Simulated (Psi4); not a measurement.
Single-point calculation, with input and output: CH₇BSi₂

- system: CH₇BSi₂
- method: r2SCAN/6-31G*, RKS (Psi4 1.11)

The geometry comes from this level: PBE0-D4/def2-TZVP.

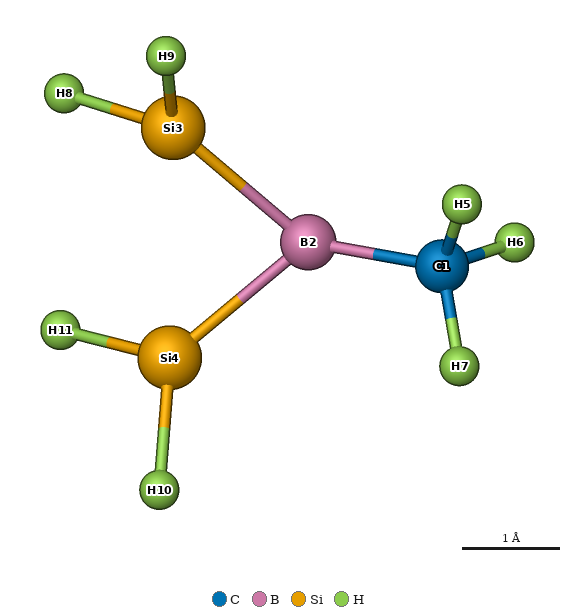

**Figure 1.** The input geometry (ball-and-stick view, seen at a tilt; atoms are numbered from 1 in the order of the input). Bond lengths as drawn: B–C 1.57 Å, B–Si 1.91 Å, C–H 1.09 to 1.10 Å and H–Si 1.48 to 1.49 Å.

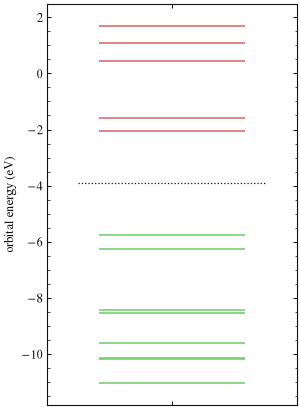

**Figure 2.** Orbital energies near the frontier; the dotted line parts filled from empty levels, and levels within 0.02 eV of each other stand side by side. Highest filled −5.77 eV, lowest empty −2.05 eV, 3.72 eV apart.

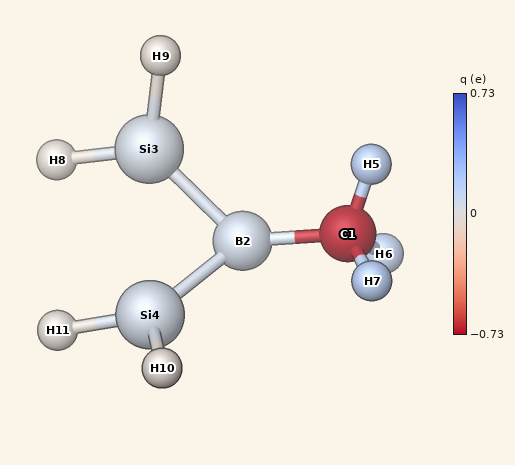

**Figure 3.** Mulliken charges, as the colour of each atom (ball-and-stick view, seen at a tilt; atoms are numbered from 1 in the order of the input; Mulliken charges depend strongly on the basis). By element: C −0.70, B +0.09, Si +0.06 and H −0.03 to +0.20 e.

The input that produced these results follows, with the program's output.

## Input (job.py)
```python
import psi4

psi4.set_memory('2200 MB')
psi4.set_num_threads(1)
psi4.core.set_output_file('run.log', False)

m = psi4.geometry("""
0 1
C
B 1 1.56601
Si 2 1.90671 1 130.23951
Si 2 1.906658 1 130.23309 3 -120.77895
H 1 1.092438 2 114.13197 4 -123.68006
H 1 1.09861 5 106.23887 2 116.74559
H 1 1.092336 5 109.19011 6 114.19403
H 3 1.481943 2 124.29123 1 165.73059
H 3 1.489011 8 110.69604 4 -144.61722
H 4 1.48898 2 124.93817 1 11.18595
H 4 1.481994 10 110.70012 2 177.3169
symmetry c1
no_reorient
no_com
""")

psi4.set_options({
    'basis': '6-31G*',
    'reference': 'rks',
    'puream': True,
    'e_convergence': 1e-09,
    'd_convergence': 1e-08,
    'scf_type': 'pk',
    'dft_radial_points': 99,
    'dft_spherical_points': 590,
})

energy_value, wavefunction = psi4.energy('r2scan', return_wfn=True)
psi4.oeprop(wavefunction, 'QUADRUPOLE', 'DIPOLE', 'MULLIKEN_CHARGES', title='R2SCAN')
print(f'total energy {energy_value:.8f} hartree = {energy_value * 27.211386:.5f} eV')
```

Launched with:
```bash
python job.py
```

## Output
```
=> Loading Basis Set <=

    Name: 6-31G*
    Role: ORBITAL
    Keyword: BASIS

         ---------------------------------------------------------
                                   SCF
                              RKS Reference
                        1 Threads,   2098 MiB Core
         ---------------------------------------------------------

  ==> Geometry <==

    Molecular point group: c1
    Full point group: C1

    Geometry (in Angstrom), charge = 0, multiplicity = 1:

       Center              X                  Y                   Z               Mass
    ------------   -----------------  -----------------  -----------------  -----------------
         C            0.446320187425     0.253632946647    -2.162654194253    12.000000000000
         B            0.446320187425     0.253632946647    -0.596644194253    11.009305360000
         SI           0.446320187425    -1.201855566888     0.635060401447    27.976926534650
         SI          -0.804244257774     0.998496394697     0.634863719294    27.976926534650
         H            0.496778902240    -0.742055004624    -2.609286263900     1.007825032230
         H            1.363033515550     0.775136399721    -2.470249308924     1.007825032230
         H           -0.383738066047     0.805781807167    -2.609121291098     1.007825032230
         H            0.748102033233    -1.072682574076     2.080189153744     1.007825032230
         H            0.210704433352    -2.626568654629     0.271974196565     1.007825032230
         H           -2.149198677229     1.523966712274     0.271490639207     1.007825032230
         H           -0.539597306420     1.191005896302     2.080273107311     1.007825032230

  Running in c1 symmetry.

  Rotational constants: A =      0.15060  B =      0.13507  C =      0.07490 [cm^-1]
  Rotational constants: A =   4514.79216  B =   4049.42295  C =   2245.37811 [MHz]
  Nuclear repulsion =  181.476423086420567

  Charge       = 0
  Multiplicity = 1
  Electrons    = 46
  Nalpha       = 23
  Nbeta        = 23

  ==> Algorithm <==

  SCF Algorithm Type is PK.
  DIIS enabled.
  MOM disabled.
  Fractional occupation disabled.
  Guess Type is SAD.
  Energy threshold   = 1.00e-09
  Density threshold  = 1.00e-08
  Integral threshold = 1.00e-12

  ==> Primary Basis <==

  Basis Set: 6-31G*
    Blend: 6-31G*
    Number of shells: 42
    Number of basis functions: 78
    Number of Cartesian functions: 82
    Spherical Harmonics?: true
    Max angular momentum: 2

  ==> DFT Potential <==

   => LibXC <=

    Version 7.1.2

   => Composite Functional: R2SCAN <=

    r2SCAN Meta-GGA XC Functional  (0.1021/acs.jpclett.0c02405)

    Deriv               =              1
    GGA                 =           TRUE
    Meta                =           TRUE

    Exchange Hybrid     =          FALSE
    MP2 Hybrid          =          FALSE

   => Exchange Functionals <=

    1.0000   XC_MGGA_X_R2SCAN

   => Correlation Functionals <=

    1.0000   XC_MGGA_C_R2SCAN

   => LibXC Density Thresholds  <==

    XC_MGGA_C_R2SCAN:  1.00E-15
    XC_MGGA_X_R2SCAN:  1.00E-11

   => Molecular Quadrature <=

    Radial Scheme          =       TREUTLER
    Pruning Scheme         =           NONE
    Nuclear Scheme         =       TREUTLER

    Blocking Scheme        =         OCTREE
    BS radius alpha        =              1
    Pruning alpha          =              1
    Radial Points          =             99
    Spherical Points       =            590
    Total Points           =         605465
    Total Blocks           =           4228
    Max Points             =            256
    Max Functions          =             77
    Weights Tolerance      =       1.00E-15

  ==> Integral Setup <==

  Using in-core PK algorithm.
   Calculation information:
      Number of atoms:                  11
      Number of AO shells:              42
      Number of primitives:            112
      Number of atomic orbitals:        82
      Number of basis functions:        78

      Integral cutoff                 1.00e-12
      Number of threads:                 1

  Performing in-core PK
  Using 9495642 doubles for integral storage.
  We computed 367487 shell quartets total.
  Whereas there are 408156 unique shell quartets.

  ==> DiskJK: Disk-Based J/K Matrices <==

    J tasked:                  Yes
    K tasked:                   No
    wK tasked:                  No
    Memory [MiB]:              282
    Schwarz Cutoff:          1E-12

  Cached 33.3% of DFT collocation blocks in 0.925 [GiB].

  Minimum eigenvalue in the overlap matrix is 6.7944527896E-03.
  Reciprocal condition number of the overlap matrix is 1.3148002332E-03.
    Using symmetric orthogonalization.

  ==> Pre-Iterations <==

  SCF Guess: Superposition of Atomic Densities via on-the-fly atomic UHF (no occupation information).

   -------------------------
    Irrep   Nso     Nmo
   -------------------------
     A         78      78
   -------------------------
    Total      78      78
   -------------------------

  ==> Iterations <==

                        Total Energy        Delta E     RMS |[F,P]|

   @RKS iter SAD:  -645.46553354800142   -6.45466e+02   0.00000e+00
   @RKS iter   1:  -645.58539605205988   -1.19863e-01   9.42870e-03 ADIIS/DIIS
   @RKS iter   2:  -644.96215940500940    6.23237e-01   1.42612e-02 ADIIS/DIIS
   @RKS iter   3:  -645.91827249709706   -9.56113e-01   1.89643e-03 ADIIS/DIIS
   @RKS iter   4:  -645.92907645859066   -1.08040e-02   1.31355e-03 ADIIS/DIIS
   @RKS iter   5:  -645.93742255087705   -8.34609e-03   1.99765e-04 ADIIS/DIIS
   @RKS iter   6:  -645.93758448934818   -1.61938e-04   5.98263e-05 DIIS
   @RKS iter   7:  -645.93760261903037   -1.81297e-05   9.72973e-06 DIIS
   @RKS iter   8:  -645.93760298721395   -3.68184e-07   3.85345e-06 DIIS
   @RKS iter   9:  -645.93760306316062   -7.59467e-08   4.46542e-07 DIIS
   @RKS iter  10:  -645.93760306408421   -9.23592e-10   1.28078e-07 DIIS
   @RKS iter  11:  -645.93760306413003   -4.58158e-11   8.84860e-08 DIIS
   @RKS iter  12:  -645.93760306417971   -4.96811e-11   6.69144e-09 DIIS
  Energy and wave function converged.

  ==> Post-Iterations <==

   Electrons on quadrature grid:
      Ntotal   =   45.9999954440 ; deviation = -4.556e-06

    Orbital Energies [Eh]
    ---------------------

    Doubly Occupied:

       1A    -65.815343     2A    -65.815323     3A    -10.021856
       4A     -6.626903     5A     -5.200190     6A     -5.200175
       7A     -3.544013     8A     -3.543870     9A     -3.540676
      10A     -3.540624    11A     -3.538920    12A     -3.538852
      13A     -0.668109    14A     -0.556488    15A     -0.465352
      16A     -0.405140    17A     -0.373444    18A     -0.372310
      19A     -0.352835    20A     -0.314243    21A     -0.310050
      22A     -0.230159    23A     -0.212005

    Virtual:

      24A     -0.075374    25A     -0.058733    26A      0.016474
      27A      0.040402    28A      0.061820    29A      0.071701
      30A      0.093780    31A      0.142069    32A      0.145313
      33A      0.158274    34A      0.185605    35A      0.189545
      36A      0.214952    37A      0.255067    38A      0.267199
      39A      0.269526    40A      0.310963    41A      0.324742
      42A      0.327647    43A      0.356371    44A      0.452485
      45A      0.517613    46A      0.544853    47A      0.558655
      48A      0.595568    49A      0.635948    50A      0.656073
      51A      0.661347    52A      0.699988    53A      0.705856
      54A      0.728210    55A      0.731284    56A      0.770611
      57A      0.798812    58A      0.851726    59A      0.881863
      60A      0.887247    61A      0.916438    62A      0.921483
      63A      0.981522    64A      1.022812    65A      1.096293
      66A      1.177704    67A      1.184935    68A      1.389082
      69A      1.390024    70A      1.447443    71A      1.621542
      72A      1.733034    73A      1.753073    74A      1.992306
      75A      2.020675    76A      2.323481    77A      2.385366
      78A      2.454295

    Final Occupation by Irrep:
              A
    DOCC [    23 ]
    NA   [    23 ]
    NB   [    23 ]

  @RKS Final Energy:  -645.93760306417971

   => Energetics <=

    Nuclear Repulsion Energy =            181.4764230864205672
    One-Electron Energy =               -1251.9703354700832278
    Two-Electron Energy =                 478.3645516520566616
    DFT Exchange-Correlation Energy =     -53.8082423325736414
    Empirical Dispersion Energy =           0.0000000000000000
    VV10 Nonlocal Energy =                  0.0000000000000000
    Total Energy =                       -645.9376030641797115

Computation Completed

Properties will be evaluated at   0.000000,   0.000000,   0.000000 [a0]

Properties computed using the SCF density matrix

 Multipole Moments:

 ------------------------------------------------------------------------------------
     Multipole            Electronic (a.u.)      Nuclear  (a.u.)        Total (a.u.)
 ------------------------------------------------------------------------------------

 L = 1.  Multiply by 2.5417464519 to convert [e a0] to [Debye]
 Dipole X            :          0.6802479           -0.6714766            0.0087714
 Dipole Y            :          0.3880808           -0.3826344            0.0054464
 Dipole Z            :          2.0529522           -2.2014142           -0.1484620
 Magnitude           :                                                    0.1488205

 ------------------------------------------------------------------------------------

	total time  =         29 seconds =       0.48 minutes

Properties will be evaluated at   0.000000,   0.000000,   0.000000 [a0]

Properties computed using the R2SCAN density matrix

 Multipole Moments:

 ------------------------------------------------------------------------------------
     Multipole            Electronic (a.u.)      Nuclear  (a.u.)        Total (a.u.)
 ------------------------------------------------------------------------------------

 L = 1.  Multiply by 2.5417464519 to convert [e a0] to [Debye]
 Dipole X            :          0.6802479           -0.6714766            0.0087714
 Dipole Y            :          0.3880808           -0.3826344            0.0054464
 Dipole Z            :          2.0529522           -2.2014142           -0.1484620
 Magnitude           :                                                    0.1488205

 L = 2.  Multiply by 1.3450342976 to convert [e a0^2] to [Debye ang]
 Quadrupole XX       :       -109.2508121           77.8547273          -31.3960849
 Quadrupole XY       :         79.4725863          -79.9998263           -0.5272401
 Quadrupole XZ       :         49.9434325          -50.2001410           -0.2567086
 Quadrupole YY       :       -203.8885272          173.1223629          -30.7661643
 Quadrupole YZ       :         28.4010420          -28.5465912           -0.1455492
 Quadrupole ZZ       :       -279.1068170          248.7308513          -30.3759657
 Traceless XX        :         88.1645733          -88.7145866           -0.5500133
 Traceless YY        :         -6.4731418            6.5530491            0.0799073
 Traceless ZZ        :        -81.6914315           82.1615375            0.4701059

 ------------------------------------------------------------------------------------
  Mulliken Charges: (a.u.)
   Center  Symbol    Alpha    Beta     Spin     Total
       1     C     3.34866  3.34866  0.00000 -0.69731
       2     B     2.45646  2.45646  0.00000  0.08709
       3    SI     6.96801  6.96801  0.00000  0.06399
       4    SI     6.96797  6.96797  0.00000  0.06405
       5     H     0.40409  0.40409  0.00000  0.19182
       6     H     0.40062  0.40062  0.00000  0.19876
       7     H     0.40408  0.40408  0.00000  0.19184
       8     H     0.50857  0.50857  0.00000 -0.01714
       9     H     0.51649  0.51649  0.00000 -0.03298
      10     H     0.51649  0.51649  0.00000 -0.03297
      11     H     0.50857  0.50857  0.00000 -0.01714

   Total alpha = 23.00000, Total beta = 23.00000, Total charge = -0.00000
```

## Standard output
```
total energy -645.93760306 hartree = -17576.85745 eV
```

## Results in brief

| quantity | value |
| --- | --- |
| outcome | converged |
| total energy | −645.937603 hartree |
| basis functions | 78 |
| HOMO | −5.77 eV |
| LUMO | −2.05 eV |
| dipole moment | 0.38 D |
| hardware | 1 thread of Intel Xeon (Granite Rapids), 32 GiB of memory available, shared host |
| wall time | 30 s |
| peak memory | 1.3 GiB |
